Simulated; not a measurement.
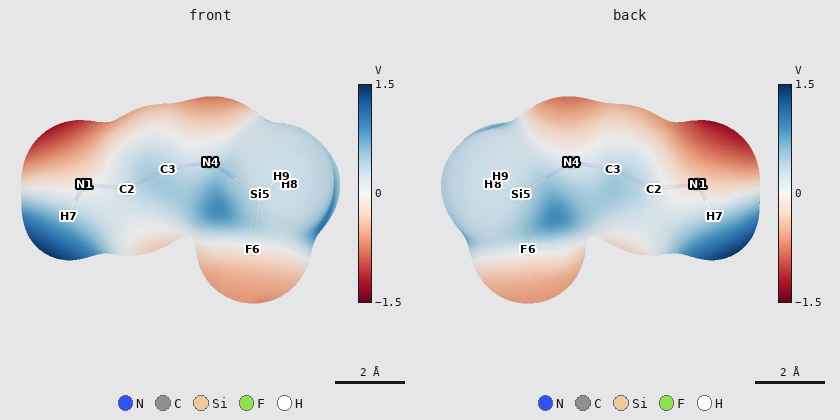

Figure. C2H3FN2Si. The molecular electrostatic potential painted on the density surface at 0.001 e/bohr³, seen from the front and from behind; red is negative and blue positive.

These are results of UKS PBE-D4/6-31G* in the program, not measurements.

Input

```
crystal:
  periodic: [false, false, false]
  atoms:
    - { symbol: "N", position_ang: [2.5618, -1.1175, -1.7007] }
    - { symbol: C, position_ang: [1.5712, -0.8454, -1.0459] }
    - { symbol: C, position_ang: [0.5808, -0.6014, -0.3756] }
    - { symbol: "N", position_ang: [-0.2464, -0.3456, 0.2993] }
    - { symbol: Si, position_ang: [-1.6169, 0.5294, 1.0167] }
    - { symbol: F, position_ang: [-1.3848, 2.1033, 0.707] }
    - { symbol: H, position_ang: [3.0802, -0.2198, -1.9055] }
    - { symbol: H, position_ang: [-2.8684, 0.1093, 0.4443] }
    - { symbol: H, position_ang: [-1.589, 0.3415, 2.5433] }
magnetization:
  spin_polarized: true
basis:
  gaussian: { orbitals: "6-31G*" }
hamiltonian:
  xc: pbe
  dispersion: d4
relax:
  f_tol: 0.02
  max_steps: 50
output:
  orbitals: {}
```

Run with:

```sh
dft run input.yaml --threads 2 --pin off --max-ram 3072MiB --backend cpu --events-out ev --progress --plain --runs-dir out
```

The fields are those of the relaxed geometry.

Describe the electrostatic potential map.

Answer. The most negative region (about −1.3 V, or −30 kcal/mol for a unit charge) lies over N1, the most positive (about +1.4 V, or +32 kcal/mol for a unit charge) over H7. N1 is a likely acceptor of a hydrogen bond.

Timing: the PBE-D4/6-31G* relaxation behind this (9 atoms in its input) took 64 s of wall time on 2 threads of Arm Neoverse V2, with a peak memory of 0.23 GiB. The host was shared with other jobs. The program was a development build.
